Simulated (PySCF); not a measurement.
# C7H14SSi: excited-state calculation

The run: excited-state calculation of C7H14SSi. Method and program: TDDFT wB97X-D/def2-SVPD, vertical, gas phase, core orbitals frozen in the response (PySCF 2.14.0).

The geometry comes from this level: PBE0-D3(BJ)/def2-SVP. It belongs to a series of runs on one base structure; here: constitutional isomer.

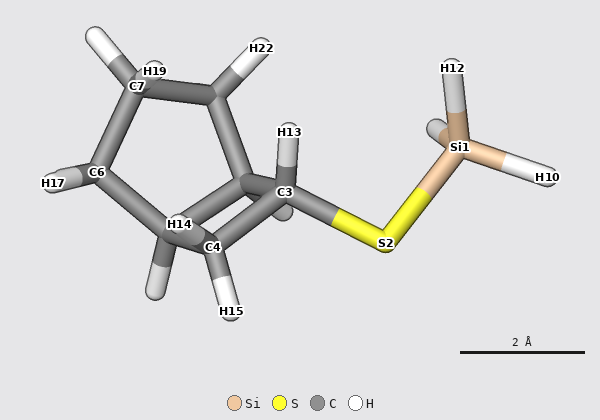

**Figure 1.** The structure (stick view, seen at a tilt; atoms are numbered from 1 in the order of the input).

## The input
```
{"job": {"kind": "uv", "xc": "wB97X-D", "basis": "def2-SVPD", "ip": true}, "charge": 0, "multiplicity": 1}
Si     3.543975     0.763800    -0.775021
S      2.699255    -1.063032    -0.051139
C      1.015359    -0.459979     0.317608
C      0.055889    -1.569120     0.789022
C     -0.930357    -1.205987    -0.342388
C     -2.169801    -0.406485     0.062919
C     -1.667493     1.024944     0.271305
C     -0.616085     1.197334    -0.828381
C      0.088448    -0.154962    -0.883224
H      4.972938     0.476839    -1.087703
H      2.846943     1.249211    -2.006240
H      3.447952     1.839988     0.260220
H      1.096377     0.380231     1.025818
H     -0.323568    -1.447605     1.815287
H      0.481319    -2.578498     0.694834
H     -1.170998    -2.044124    -1.011174
H     -2.678268    -0.824772     0.946160
H     -2.897478    -0.420930    -0.765708
H     -1.197483     1.124996     1.265207
H     -2.470511     1.776094     0.226289
H     -1.112183     1.392414    -1.794007
H      0.078673     2.032966    -0.644952
H      0.551124    -0.377688    -1.854819
```

The first line tells a small driver script what to run in PySCF; the rest is the geometry in Å.

Launch command:
```bash
OMP_NUM_THREADS=1 python <driver script> task.json out
```

## Log
```
coarse grid: 19536 points
cycle   1  E = -962.2125096040  dE =  1.262e+00  |g| = 3.185e-01  |ddm| = 8.005e+00
cycle   2  E = -962.2356322302  dE = -2.312e-02  |g| = 2.196e-01  |ddm| = 1.560e+00
cycle   3  E = -962.2485283798  dE = -1.290e-02  |g| = 3.781e-02  |ddm| = 7.307e-01
cycle   4  E = -962.2489837255  dE = -4.553e-04  |g| = 1.417e-02  |ddm| = 1.570e-01
cycle   5  E = -962.2490395232  dE = -5.580e-05  |g| = 3.384e-03  |ddm| = 6.278e-02
cycle   6  E = -962.2490438926  dE = -4.369e-06  |g| = 1.040e-03  |ddm| = 1.754e-02
final grid: 177336 points
cycle   7  E = -962.3705625151  dE = -1.528e-04  |g| = 5.247e-03  |ddm| = 3.110e-01
cycle   8  E = -962.3705668805  dE = -4.365e-06  |g| = 3.913e-03  |ddm| = 3.626e-02
cycle   9  E = -962.3705706256  dE = -3.745e-06  |g| = 6.884e-04  |ddm| = 1.131e-02
cycle  10  E = -962.3705707718  dE = -1.462e-07  |g| = 3.149e-04  |ddm| = 3.462e-03
cycle  11  E = -962.3705708005  dE = -2.864e-08  |g| = 6.366e-05  |ddm| = 1.307e-03
cycle  12  E = -962.3705708021  dE = -1.628e-09  |g| = 2.325e-05  |ddm| = 3.766e-04
cycle  13  E = -962.3705708023  dE = -2.117e-10  |g| = 5.943e-06  |ddm| = 1.139e-04
```

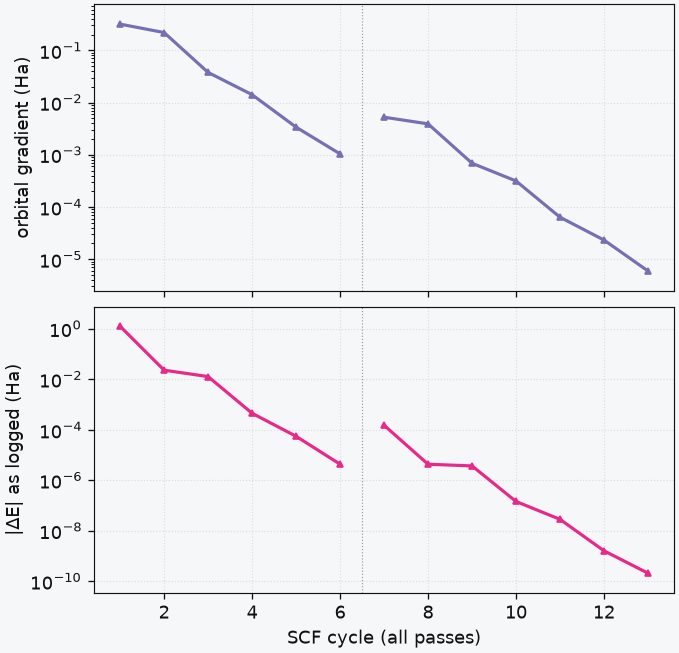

**Figure 2.** Convergence of the self-consistent field: orbital gradient and size of the energy change against the SCF cycle. The dotted line marks the change from a coarse to the final integration grid. The first 6 cycles use a coarse grid, the final grid takes over at cycle 7, and the field converges after 13 cycles in all.

```
converged SCF energy = -962.3705708023

Static polarisability (au): isotropic 124.701, principal 103.700 121.392 149.012

Singlet excitations
state   eV       nm        f      main configurations
  1   5.6444    219.7   0.00476   H->L 0.69
  2   6.2393    198.7   0.01649   H->L+1 0.72, H->L 0.15
  3   6.8587    180.8   0.00264   H->L+4 0.58, H->L+6 0.13, H->L+2 0.10
  4   7.0001    177.1   0.00234   H->L+2 0.51, H->L+1 0.13, H->L+4 0.13
  5   7.2311    171.5   0.00783   H->L+7 0.60, H-1->L 0.11
  6   7.3223    169.3   0.02855   H->L+3 0.79
  7   7.6297    162.5   0.03844   H->L+6 0.60, H->L+5 0.18
  8   7.7695    159.6   0.06403   H-1->L 0.24, H->L+7 0.20, H-1->L+1 0.18
  9   7.8846    157.2   0.00788   H->L+5 0.16, H->L+8 0.16, H->L+9 0.12
 10   8.0489    154.0   0.17889   H-1->L+1 0.33, H-2->L 0.24, H-1->L 0.15

Triplet excitations (Tamm-Dancoff, eV): 5.2980 5.8662 6.6962 6.7633
Vertical ionisation energy (delta-SCF) = 8.7269 eV
```

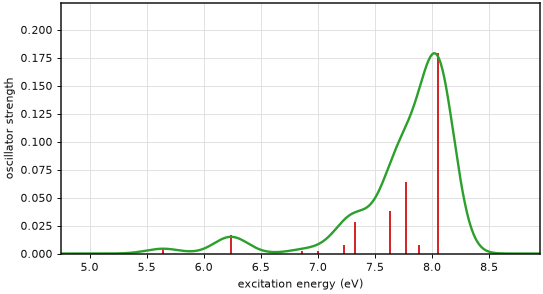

**Figure 3.** Computed excitations as sticks (degenerate states added up, dark ones marked on the axis), with a Gaussian envelope of 0.35 eV full width at half maximum, scaled to the tallest. Of the 10 states the lowest lies at 5.64 eV (f = 0.005); the strongest line is at 8.05 eV, or 154 nm (f = 0.179).

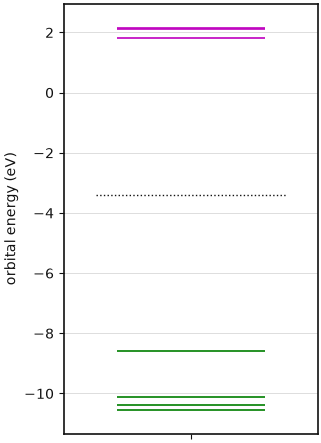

**Figure 4.** Orbital energies near the frontier; the dotted line parts filled from empty levels, and levels within 0.02 eV of each other stand side by side. Highest filled −8.59 eV, lowest empty 1.80 eV, 10.39 eV apart.

## Results in brief

```csv
quantity,value
outcome,converged
total energy,−962.370571 hartree
HOMO,−8.59 eV
LUMO,1.80 eV
dipole moment,1.94 D
mean polarisability,124.70 a.u.
vertical ionisation energy,8.73 eV
lowest singlet excitation,5.64 eV
hardware,"1 CPU thread, shared host"
wall time,3.3 min
peak memory,1.6 GiB
```

Hardware used: one thread of Arm Neoverse V2. The machine was shared with other jobs.
